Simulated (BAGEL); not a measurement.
# Si2H5ClO (SMILES O[SiH2][SiH2]Cl) at HF/6-31G(d) (density fitting with qzvpp-jkfit, spherical functions)

What is the vertical ionisation energy of Si2H5ClO at HF/6-31G* (density fitting with qzvpp-jkfit, spherical functions)? 

The results are computed with BAGEL 1.2.2.

1 further run of the same task is left out (it didn't finish).

**1. The molecule**

Si2H5ClO has 9 atoms, charge 0, and is taken as a singlet. SMILES: `O[SiH2][SiH2]Cl`. Geometry: relaxed at PBE0-D4/def2-TZVP. This is one conformer, not always the lowest.

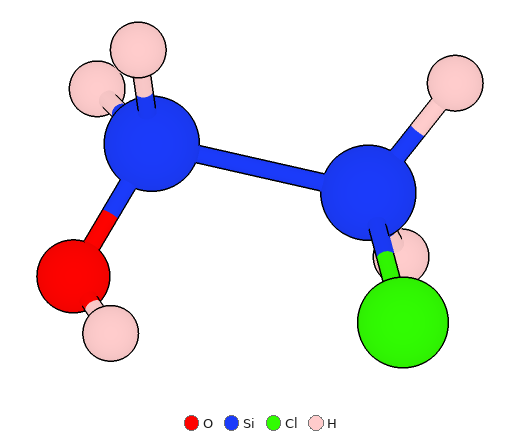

Viewed from a chosen angle; oxygen red, silicon blue, chlorine green, hydrogen pink.

**2. A single-point energy at HF/6-31G(d) (density fitting with qzvpp-jkfit, spherical functions)**

input.json

```json
{ "bagel" : [

{
  "title" : "molecule",
  "basis" : "6-31gs.json",
  "df_basis" : "qzvpp-jkfit",
  "angstrom" : true,
  "geometry" : [
    { "atom" : "O", "xyz" : [   -1.940600,    0.469000,   -0.094400 ] },
    { "atom" : "Si", "xyz" : [   -0.430800,    0.947000,    0.365300 ] },
    { "atom" : "Si", "xyz" : [    1.118900,   -0.645500,   -0.395400 ] },
    { "atom" : "Cl", "xyz" : [    0.206900,   -2.468800,    0.006900 ] },
    { "atom" : "H", "xyz" : [   -2.152000,   -0.459100,    0.028600 ] },
    { "atom" : "H", "xyz" : [   -0.204500,    2.284700,   -0.234700 ] },
    { "atom" : "H", "xyz" : [   -0.300400,    1.050600,    1.846400 ] },
    { "atom" : "H", "xyz" : [    1.369800,   -0.599200,   -1.858100 ] },
    { "atom" : "H", "xyz" : [    2.421200,   -0.625100,    0.318400 ] }
  ]
},
{ "title" : "hf" },
{ "title" : "print", "file" : "orbitals.molden", "orbitals" : true }

]}
```

The basis set 6-31G* is read from a file made from the Basis Set Exchange's data (not shown).

On the command line:

```bash
$ BAGEL_NUM_THREADS=1 BAGEL input.json > input.out
```

Log:

```text
* using 1 threads per process

  ===============================================================
  ===============================================================

  *** Geometry ***

  { "atom" : "O", "xyz" : [     -3.667203,      0.886282,     -0.178390 ] },
  { "atom" : "Si", "xyz" : [     -0.814094,      1.789571,      0.690317 ] },
  { "atom" : "Si", "xyz" : [      2.114415,     -1.219818,     -0.747198 ] },
  { "atom" : "Cl", "xyz" : [      0.390984,     -4.665356,      0.013039 ] },
  { "atom" : "H", "xyz" : [     -4.066691,     -0.867573,      0.054046 ] },
  { "atom" : "H", "xyz" : [     -0.386449,      4.317457,     -0.443519 ] },
  { "atom" : "H", "xyz" : [     -0.567674,      1.985346,      3.489190 ] },
  { "atom" : "H", "xyz" : [      2.588547,     -1.132324,     -3.511300 ] },
  { "atom" : "H", "xyz" : [      4.575405,     -1.181268,      0.601689 ] },

  Number of auxiliary basis functions:      551

  Since a DF basis is specified, we compute 2- and 3-index integrals:
    o Being stored without compression. Storage requirement is 0.027 GB

  Number of basis functions:       78
  Number of electrons      :       58

    * METHOD: MOLECULE                             0.33

  *** RHF ***

  === Nuclear Repulsion ===
   273.9063606204

      * DIIS with orbital gradients will be used.

  === RHF iteration (6-31gs.json) ===
      0      -1114.96241502          0.01908610           0.10
      1      -1115.08884690          0.01235388           0.09
      2      -1115.15837025          0.00146239           0.09
      3      -1115.15991779          0.00029510           0.09
      4      -1115.15999896          0.00006079           0.09
      5      -1115.16000262          0.00001114           0.09
      6      -1115.16000278          0.00000257           0.09
      7      -1115.16000279          0.00000069           0.09
      8      -1115.16000279          0.00000018           0.09
      9      -1115.16000279          0.00000005           0.09
     10      -1115.16000279          0.00000002           0.09
     11      -1115.16000279          0.00000001           0.09
    * SCF iteration converged.

    * Permanent dipole moment:
           (   -0.470048,    -0.333556,    -0.059322) a.u.

    * METHOD: HF                                   1.27

    * METHOD: PRINT                                0.01

  ===============================================================
```

Wall time 1.9 s (1 thread of Intel Xeon Platinum 8488C (Sapphire Rapids), shared host); peak memory 0.13 GiB.

**3. The doublet cation at the same level**

calc.json

```json
{ "bagel": [

{
  "title": "molecule",
  "basis": "6-31gs.json",
  "df_basis": "qzvpp-jkfit",
  "angstrom": true,
  "geometry": [
    { "atom": "O", "xyz": [   -1.940600,    0.469000,   -0.094400 ] },
    { "atom": "Si", "xyz": [   -0.430800,    0.947000,    0.365300 ] },
    { "atom": "Si", "xyz": [    1.118900,   -0.645500,   -0.395400 ] },
    { "atom": "Cl", "xyz": [    0.206900,   -2.468800,    0.006900 ] },
    { "atom": "H", "xyz": [   -2.152000,   -0.459100,    0.028600 ] },
    { "atom": "H", "xyz": [   -0.204500,    2.284700,   -0.234700 ] },
    { "atom": "H", "xyz": [   -0.300400,    1.050600,    1.846400 ] },
    { "atom": "H", "xyz": [    1.369800,   -0.599200,   -1.858100 ] },
    { "atom": "H", "xyz": [    2.421200,   -0.625100,    0.318400 ] }
  ]
},
{
  "title": "uhf",
  "charge": 1,
  "nopen": 1
},
{
  "title": "print",
  "file": "orbitals.molden",
  "orbitals": true
}

]}
```

The basis set 6-31G* is read from a file made from the Basis Set Exchange's data (not shown).

On the command line:

```bash
$ BAGEL_NUM_THREADS=1 BAGEL calc.json > calc.out
```

Log:

```text
* using 1 threads per process

  ===============================================================
  ===============================================================

  *** Geometry ***

  { "atom" : "O", "xyz" : [     -3.667203,      0.886282,     -0.178390 ] },
  { "atom" : "Si", "xyz" : [     -0.814094,      1.789571,      0.690317 ] },
  { "atom" : "Si", "xyz" : [      2.114415,     -1.219818,     -0.747198 ] },
  { "atom" : "Cl", "xyz" : [      0.390984,     -4.665356,      0.013039 ] },
  { "atom" : "H", "xyz" : [     -4.066691,     -0.867573,      0.054046 ] },
  { "atom" : "H", "xyz" : [     -0.386449,      4.317457,     -0.443519 ] },
  { "atom" : "H", "xyz" : [     -0.567674,      1.985346,      3.489190 ] },
  { "atom" : "H", "xyz" : [      2.588547,     -1.132324,     -3.511300 ] },
  { "atom" : "H", "xyz" : [      4.575405,     -1.181268,      0.601689 ] },

  Number of auxiliary basis functions:      551

  Since a DF basis is specified, we compute 2- and 3-index integrals:
    o Being stored without compression. Storage requirement is 0.027 GB

  Number of basis functions:       78
  Number of electrons      :       58

    * METHOD: MOLECULE                             0.39

  *** Open-shell HF ***

  === Nuclear Repulsion ===
   273.9063606204

      * DIIS with orbital gradients will be used.

  === UHF iteration (6-31gs.json) ===
      0      -1114.53742609          0.04075916           0.20
      1      -1114.67653483          0.03135380           0.20
      2      -1114.73684897          0.02275619           0.19
      3      -1114.79487278          0.00135119           0.19
      4      -1114.79568083          0.00061542           0.18
      5      -1114.79589507          0.00024182           0.23
      6      -1114.79596025          0.00010258           0.23
      7      -1114.79597665          0.00003763           0.19
      8      -1114.79597972          0.00001735           0.21
      9      -1114.79598069          0.00000874           0.20
     10      -1114.79598095          0.00000513           0.19
     11      -1114.79598102          0.00000368           0.20
     12      -1114.79598105          0.00000213           0.21
     13      -1114.79598107          0.00000119           0.22
     14      -1114.79598107          0.00000060           0.20
     15      -1114.79598107          0.00000036           0.19
     16      -1114.79598107          0.00000023           0.19
     17      -1114.79598107          0.00000014           0.20
     18      -1114.79598107          0.00000010           0.20
     19      -1114.79598107          0.00000006           0.20
     20      -1114.79598107          0.00000004           0.20
     21      -1114.79598107          0.00000002           0.20
     22      -1114.79598107          0.00000001           0.21
     23      -1114.79598107          0.00000001           0.19
    * SCF iteration converged.

    * S^2 (UHF) is 0.7637

    * Permanent dipole moment:
           (   -0.958366,    -1.086033,    -0.130846) a.u.

    * METHOD: UHF                                  5.07

    * METHOD: PRINT                                0.01

  ===============================================================
```

Wall time 6 s (1 thread of Intel Xeon Platinum 8488C (Sapphire Rapids), shared host); peak memory 0.13 GiB.

**4. Outcome**

Level: HF/6-31G* (density fitting with qzvpp-jkfit, spherical functions).

| quantity | value |
| --- | --- |
| singlet Si2H5ClO: total energy | -1115.16000 Eh |
| singlet Si2H5ClO: dipole moment | 1.47 D |
| singlet Si2H5ClO: HOMO energy | -10.86 eV |
| singlet Si2H5ClO: LUMO energy | 2.32 eV |
| singlet Si2H5ClO: HOMO–LUMO gap | 13.17 eV |
| doublet cation: total energy | -1114.79598 Eh |
| doublet cation: ⟨S²⟩ | 0.764 |
| vertical ionisation energy (to the doublet cation) | 9.906 eV |

**Reading.** Removing an electron at fixed nuclei costs 9.91 eV (956 kJ/mol). −ε(HOMO) before ionisation, 10.86 eV, is 0.95 eV above this ionisation energy.
